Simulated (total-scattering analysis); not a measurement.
# The surroundings of an atom in liquid C

The sample is liquid C at 5000 K, 64 atoms in a periodic box. The method: ab initio molecular dynamics, DFT, LDA, plane waves, PAW, Langevin thermostat, no spin, fixed volume, run in the unnamed code. The density is 2.00 g/cm³, the mean pressure 2.9 GPa. All curves are averages over 1.0 ps. Such a short run of a small cell gives bond lengths well, but not slow rearrangements or the number of rare bonds. It starts from the last frame of a classical run.

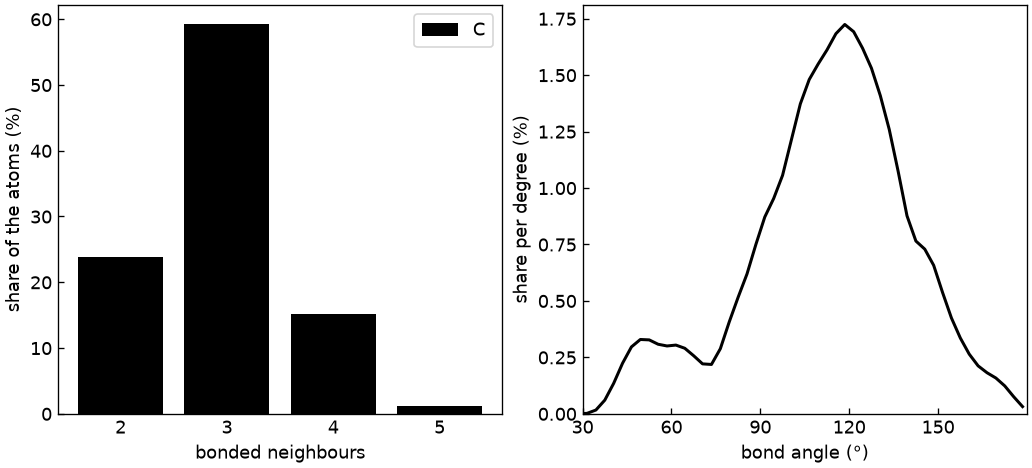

Two atoms count as bonded up to 1.98 Å for C–C, the first minimum of their pair function. 59 % of the C atoms have three neighbours (2.92 on average). The angles between two bonds at an atom cluster around 51° and 119°.

Values given without a source come from calculations.

Run time: 74 min on 4 threads of Arm Neoverse V1, shared host (unnamed code, dynamics stopped short of 2019 steps, LDA, C, 64 atoms, k-mesh 1×1×1, cutoff 420 eV).
